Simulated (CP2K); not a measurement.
# BGeSiH7 (SMILES B[SiH2][GeH3]) at GFN2-xTB

What is the energy change on altering one bond length of BGeSiH7 at GFN2-xTB? 

The calculation is run with CP2K 2026.2.

4 further runs of the same task are left out: 1 that didn't finish, 3 set aside as unsound or not needed.

## Step 1: The system as given

BGeSiH7 has 10 atoms, charge 0, and is taken as a singlet. As SMILES, `B[SiH2][GeH3]`. Geometry: a GFN2-xTB relaxation, a rough one for these elements and not checked as a minimum.

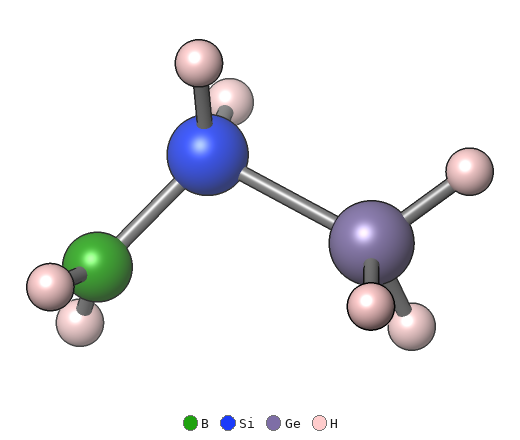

The structure, seen from a chosen angle (boron green, silicon blue, germanium purple, hydrogen pink).

## Step 2: Energy and forces at GFN2-xTB

The input, calc.inp:

```
&GLOBAL
  PROJECT calc
  RUN_TYPE ENERGY_FORCE
  PRINT_LEVEL MEDIUM
&END GLOBAL

&FORCE_EVAL
  METHOD QUICKSTEP
  &DFT
    &QS
      METHOD XTB
      EPS_DEFAULT 1.0E-10
      &XTB
        GFN_TYPE TBLITE
        &TBLITE
          METHOD GFN2
        &END TBLITE
        CHECK_ATOMIC_CHARGES F
      &END XTB
    &END QS
    &POISSON
      PERIODIC NONE
      POISSON_SOLVER ANALYTIC
    &END POISSON
    # self-consistent field
    &SCF
      SCF_GUESS ATOMIC
      EPS_SCF 1.0E-06
      MAX_SCF 150
      ADDED_MOS 8
      &DIAGONALIZATION
        ALGORITHM STANDARD
      &END DIAGONALIZATION
      &MIXING
        METHOD DIRECT_P_MIXING
        ALPHA 0.4
      &END MIXING
      &SMEAR ON
        METHOD FERMI_DIRAC
        ELECTRONIC_TEMPERATURE [K] 300
      &END SMEAR
    &END SCF
    # extra output
    &PRINT
      &MOMENTS
        PERIODIC F
        REFERENCE COM
        MAX_MOMENT 1
      &END MOMENTS
      &MO ON
        ENERGIES T
        OCCUPATION_NUMBERS T
        NDIGITS 6
        &EACH
          QS_SCF 0
        &END EACH
        ADD_LAST NUMERIC
      &END MO
      &HIRSHFELD OFF
      &END HIRSHFELD
    &END PRINT
  &END DFT
  # atoms, cell and kinds
  &SUBSYS
    # vacuum box
    &CELL
      ABC 12.8 12.4 12
      PERIODIC NONE
    &END CELL
    &COORD
      B     -1.644300     0.498520    -0.920540
      Si     0.236520     0.823590    -0.573550
      Ge     0.886380    -0.854100     0.961100
      H     -1.991570    -0.259370    -1.742020
      H     -2.481720     0.980910    -0.261410
      H      0.620870     2.096190     0.061870
      H      1.181710     0.696710    -1.696880
      H      0.858350    -2.267890     0.443640
      H      0.053210    -0.966640     2.210950
      H      2.280560    -0.747930     1.516840
    &END COORD
    &TOPOLOGY
      &CENTER_COORDINATES
      &END CENTER_COORDINATES
    &END TOPOLOGY
  &END SUBSYS
  # extra output
  &PRINT
    &FORCES ON
    &END FORCES
  &END PRINT
&END FORCE_EVAL
```

Command:

```
$ OMP_NUM_THREADS=1 cp2k.psmp calc.inp > calc.out
```

Standard output:

```text
CP2K| version string:                                       CP2K version 2026.2
[...]
 GLOBAL| Method name                                                        CP2K
[...]
 GLOBAL| Run type                                                   ENERGY_FORCE
[...]
                             - Atoms:                                         10
[...]
                             - Spherical basis functions:                     29
[...]
 Number of electrons:                                                         18
[...]
  *** SCF run converged in    26 steps ***
[...]
  Fermi energy:                                                -0.32397403773254
[...]
 TB_DIPOLE| Moment [Debye]         -0.58218039       1.15800497      -1.10510385
 TB_DIPOLE| Derivative [a.u.]       0.00000000       0.00000000       0.00000000
[...]
 ENERGY| Total FORCE_EVAL ( QS ) energy [hartree]             -8.421836366087234
 FORCES| Atomic forces [hartree/bohr]
 FORCES|   Atom     x               y               z               |f|
 FORCES|      1  1.40530850E-04  8.40079124E-05 -2.62635038E-04   3.09488954E-04
 FORCES|      2 -1.54484750E-04  2.63830937E-05 -2.20589078E-04   2.70594063E-04
 FORCES|      3  2.41028063E-04 -1.57418162E-04  1.33658481E-04   3.17395013E-04
 FORCES|      4  8.43387781E-05 -1.18015599E-04 -1.08753275E-04   1.81295301E-04
 FORCES|      5 -1.88867135E-04  1.37917121E-04  3.46277063E-04   4.17851327E-04
 FORCES|      6 -2.12019221E-05 -8.08807156E-06  4.19701852E-05   4.77119990E-05
 FORCES|      7  1.90930421E-05 -1.10641955E-05  2.02725419E-05   2.99655908E-05
 FORCES|      8 -8.87101359E-05 -9.13792456E-06 -1.60180116E-05   9.06066586E-05
 FORCES|      9  3.27782313E-05  2.39962451E-06  2.10280332E-05   3.90172887E-05
 FORCES|     10 -6.45050210E-05  5.30162016E-05  4.47890983E-05   9.47506131E-05
 FORCES| Sum    -3.19026489E-17 -2.17043722E-17 -8.39917870E-17
 FORCES| Total atomic force                                       9.24309422E-17
[...]
```

Wall time 0.92 s (1 thread of Intel Xeon 6975P-C (Granite Rapids), shared host); peak memory 0.19 GiB.

## Step 3: The distorted shape, same level

The input, job.inp:

```
&GLOBAL
   PROJECT job
   RUN_TYPE ENERGY_FORCE
   PRINT_LEVEL MEDIUM
&END GLOBAL

&FORCE_EVAL
   METHOD Quickstep
   &DFT
      ! Quickstep
      &QS
         METHOD XTB
         EPS_DEFAULT 1.0E-10
         &XTB
            GFN_TYPE TBLITE
            &TBLITE
               METHOD GFN2
            &END TBLITE
            CHECK_ATOMIC_CHARGES F
         &END XTB
      &END QS
      &POISSON
         PERIODIC NONE
         POISSON_SOLVER ANALYTIC
      &END POISSON
      ! SCF settings
      &SCF
         SCF_GUESS ATOMIC
         EPS_SCF 1.0E-06
         MAX_SCF 150
         ADDED_MOS 8
         &DIAGONALIZATION
            ALGORITHM STANDARD
         &END DIAGONALIZATION
         &MIXING
            METHOD DIRECT_P_MIXING
            ALPHA 0.4
         &END MIXING
         &SMEAR ON
            METHOD FERMI_DIRAC
            ELECTRONIC_TEMPERATURE [K] 300
         &END SMEAR
      &END SCF
      ! extra output
      &PRINT
         &MOMENTS
            PERIODIC F
            REFERENCE COM
            MAX_MOMENT 1
         &END MOMENTS
         &MO ON
            ENERGIES T
            OCCUPATION_NUMBERS T
            NDIGITS 6
            &EACH
               QS_SCF 0
            &END EACH
            ADD_LAST NUMERIC
         &END MO
         &HIRSHFELD OFF
         &END HIRSHFELD
      &END PRINT
   &END DFT
   ! structure
   &SUBSYS
      ! vacuum box
      &CELL
         ABC 12.6 12.4 11.9
         PERIODIC NONE
      &END CELL
      &COORD
         B     -1.456228     0.531025    -0.885843
         Si     0.236520     0.823590    -0.573550
         Ge     0.886380    -0.854100     0.961100
         H     -1.803498    -0.226865    -1.707323
         H     -2.293648     1.013415    -0.226713
         H      0.620870     2.096190     0.061870
         H      1.181710     0.696710    -1.696880
         H      0.858350    -2.267890     0.443640
         H      0.053210    -0.966640     2.210950
         H      2.280560    -0.747930     1.516840
      &END COORD
      &TOPOLOGY
         &CENTER_COORDINATES
         &END CENTER_COORDINATES
      &END TOPOLOGY
   &END SUBSYS
   &PRINT
      &FORCES ON
      &END FORCES
   &END PRINT
&END FORCE_EVAL
```

Command:

```
$ OMP_NUM_THREADS=1 cp2k.psmp job.inp > job.out
```

Standard output:

```text
CP2K| version string:                                       CP2K version 2026.2
[...]
 GLOBAL| Method name                                                        CP2K
[...]
 GLOBAL| Run type                                                   ENERGY_FORCE
[...]
                             - Atoms:                                         10
[...]
                             - Spherical basis functions:                     29
[...]
 Number of electrons:                                                         18
[...]
  *** SCF run converged in    26 steps ***
[...]
  Fermi energy:                                                -0.32418969576610
[...]
 TB_DIPOLE| Moment [Debye]         -0.24072776       0.92140415      -0.81229631
 TB_DIPOLE| Derivative [a.u.]       0.00000000       0.00000000       0.00000000
[...]
 ENERGY| Total FORCE_EVAL ( QS ) energy [hartree]             -8.403090877839448
 FORCES| Atomic forces [hartree/bohr]
 FORCES|   Atom     x               y               z               |f|
 FORCES|      1 -1.16997929E-01 -2.09848922E-02 -2.11923317E-02   1.20739372E-01
 FORCES|      2  1.18393265E-01  2.36775088E-02  1.91599532E-02   1.22248490E-01
 FORCES|      3  9.94796393E-04 -1.68258509E-03  1.59825684E-03   2.52490344E-03
 FORCES|      4 -3.65125471E-03 -1.35805635E-03 -8.76710324E-04   3.99306887E-03
 FORCES|      5 -4.13570795E-03 -6.27580264E-04  2.16126635E-04   4.18863319E-03
 FORCES|      6  2.77859870E-03  5.85631384E-04  1.20424857E-03   3.08444314E-03
 FORCES|      7  3.08863129E-03 -1.30022857E-04  3.42291925E-04   3.11025931E-03
 FORCES|      8 -2.12811472E-04 -8.64960690E-05 -2.62779171E-04   3.49031783E-04
 FORCES|      9 -1.94064423E-04  9.64651830E-05  9.61518493E-05   2.37090089E-04
 FORCES|     10 -6.35236560E-05  5.10027489E-04 -2.85207754E-04   5.87798229E-04
 FORCES| Sum     4.26091454E-17 -3.19839641E-17  8.65193334E-17
 FORCES| Total atomic force                                       1.01607619E-16
[...]
```

It took 0.88 s on 1 thread of Intel Xeon 6975P-C (Granite Rapids), shared host; peak memory 0.19 GiB.

## Step 4: Summary of results

Level: GFN2-xTB.

| quantity | value |
| --- | --- |
| first shape: total energy | -8.42184 Eh |
| first shape: dipole moment (from atomic charges alone) | 1.70 D |
| first shape: HOMO energy | -10.18 eV |
| first shape: LUMO energy | -7.92 eV |
| first shape: HOMO–LUMO gap | 2.26 eV |
| first shape: largest force on an atom | 0.021 eV/Å |
| distorted shape: total energy | -8.40309 Eh |
| distorted shape: dipole moment (from atomic charges alone) | 1.25 D |
| distorted shape: HOMO energy | -10.26 eV |
| distorted shape: LUMO energy | -7.93 eV |
| distorted shape: HOMO–LUMO gap | 2.34 eV |
| distorted shape: largest force on an atom | 6.286 eV/Å |
| energy change with the B1–Si2 bond shortened from 1.940 to 1.746 Å | 0.510 eV |

In words: With the B1–Si2 bond shortened from 1.940 to 1.746 Å the energy rises by 0.51 eV (49.2 kJ/mol). The dipole (first shape) comes from point charges on the atoms alone, without atomic dipoles, so it is partial. The dipole (distorted shape) comes from point charges on the atoms alone, without atomic dipoles, so it is partial.
